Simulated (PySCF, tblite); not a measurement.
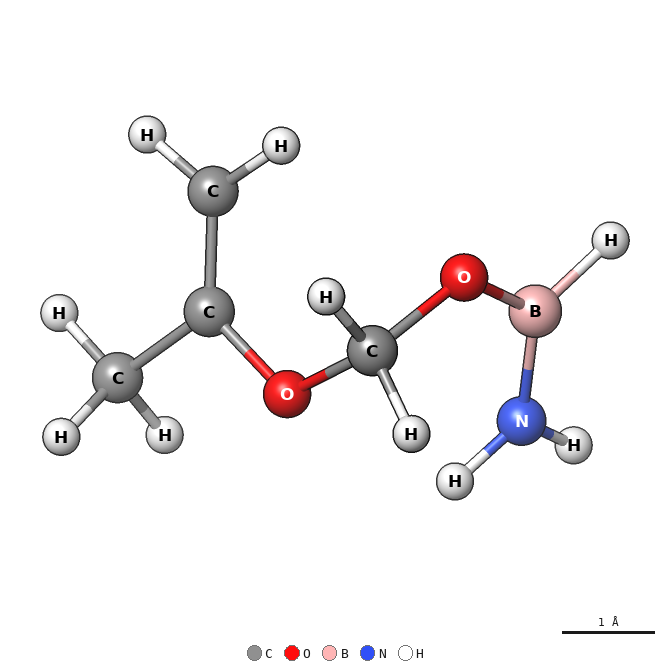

A ball-and-stick model of a molecule. Every bond is drawn as one stick, whatever its order.

The computed structure is the end point of a GFN2-xTB optimisation. A GFN2-xTB frequency run at this geometry shows a minimum.

What is the molecular formula?

C4H10BNO2, 18 atoms: 4 carbon, 10 hydrogen, 1 boron, 1 nitrogen and 2 oxygen.

Name functional groups in it.

Among them: ether, alkene, B–H bond.

More results for the same structure follow; atom numbers are the same in all pictures, views and colours differ.

**Geometry**

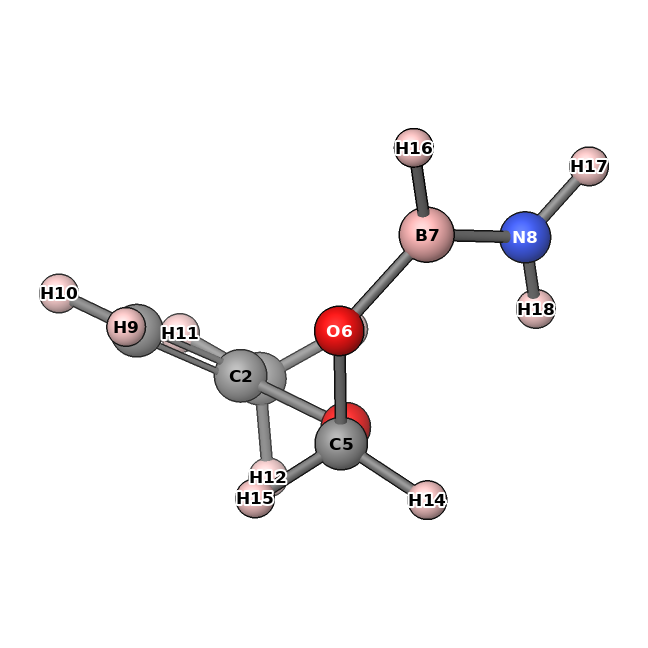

O4 lies behind C5. The molecule seen nearly along the C5–O4 bond, C5 in front. Atoms fade into the background with distance from the viewer. A GFN2-xTB frequency run at this geometry shows a minimum.

What is the torsion angle O6–C5–O4–C2? The sign is positive where the front bond must turn clockwise to cover the back bond.

−68°, synclinal (gauche).

**Electronic properties**

A GFN2-xTB frequency run at this geometry shows a minimum. Properties computed with PBE0/pcSseg-1, gas phase (PySCF 2.14.0).

What does the calculation give?

- dipole moment: 2.08 D
- HOMO energy (Kohn–Sham orbital): −6.78 eV
- LUMO energy (Kohn–Sham orbital): 0.91 eV
- HOMO–LUMO gap: 7.69 eV

**NMR shielding**

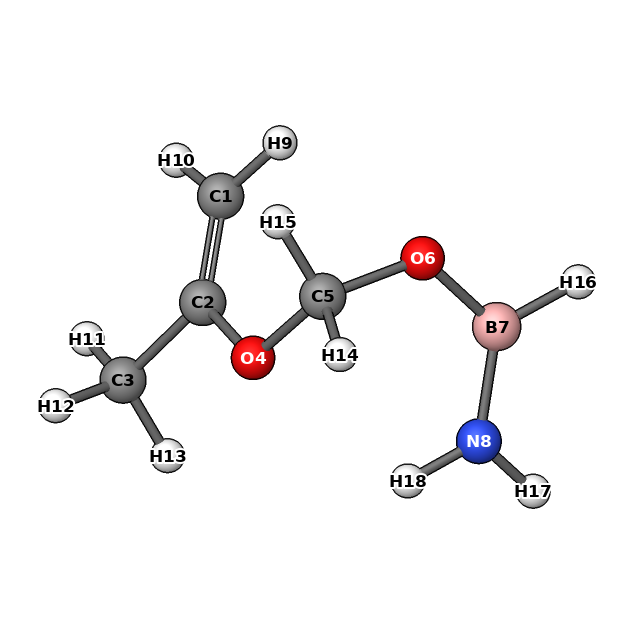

The questions are on isotropic NMR shieldings of the H atoms. A GFN2-xTB frequency run at this geometry shows a minimum. Method: GIAO PBE0/pcSseg-1 NMR shielding, non-relativistic, gas phase (PySCF 2.14.0).

Give the isotropic NMR shieldings of the H atoms atom by atom.

| atom | σ (ppm) |
| --- | --- |
| H9 | 27.21 |
| H10 | 27.37 |
| H11 | 30.02 |
| H12 | 29.64 |
| H13 | 29.80 |
| H14 | 26.02 |
| H15 | 26.17 |
| H16 | 27.68 |
| H17 | 28.58 |
| H18 | 28.15 |

**Bond orders**

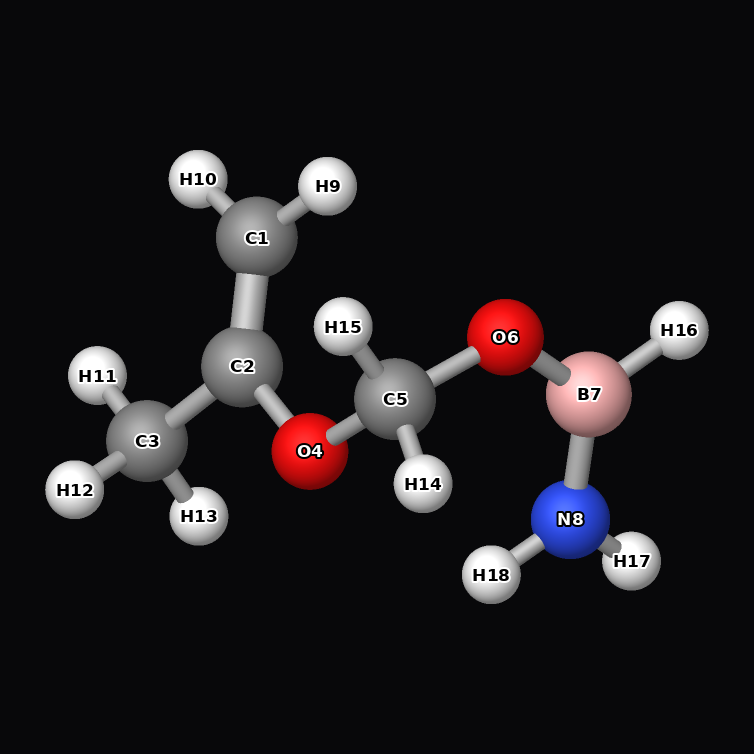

The thickness of each stick grows with its Mayer bond order. A GFN2-xTB frequency run at this geometry shows a minimum. Computed with PBE0/pcSseg-1 (PySCF 2.14.0).

List the Mayer bond orders of C1–C2, C2–C3, C2–O4, O4–C5, C5–O6, O6–B7, B7–N8 (bonds between heavy atoms, one of each equivalent set).

```json
{"bond": "C1–C2", "Mayer order": "1.89", "length (Å)": "1.324"}
{"bond": "C2–C3", "Mayer order": "1.06", "length (Å)": "1.499"}
{"bond": "C2–O4", "Mayer order": "0.97", "length (Å)": "1.377"}
{"bond": "O4–C5", "Mayer order": "0.93", "length (Å)": "1.399"}
{"bond": "C5–O6", "Mayer order": "0.94", "length (Å)": "1.388"}
{"bond": "O6–B7", "Mayer order": "1.08", "length (Å)": "1.366"}
{"bond": "B7–N8", "Mayer order": "1.30", "length (Å)": "1.393"}
```

The geometry is semi-empirical. Around B such bond lengths and angles can be off by a tenth of an ångström or more and by several degrees, and values that hang on the shape move with them.

Wall-clock times with 18 atoms in the input: PBE0/pcSseg-1 NMR shielding in PySCF, 1.7 min, on one thread of Intel Xeon at 2.5 GHz. The hosts were shared with other jobs, which can slow a run.
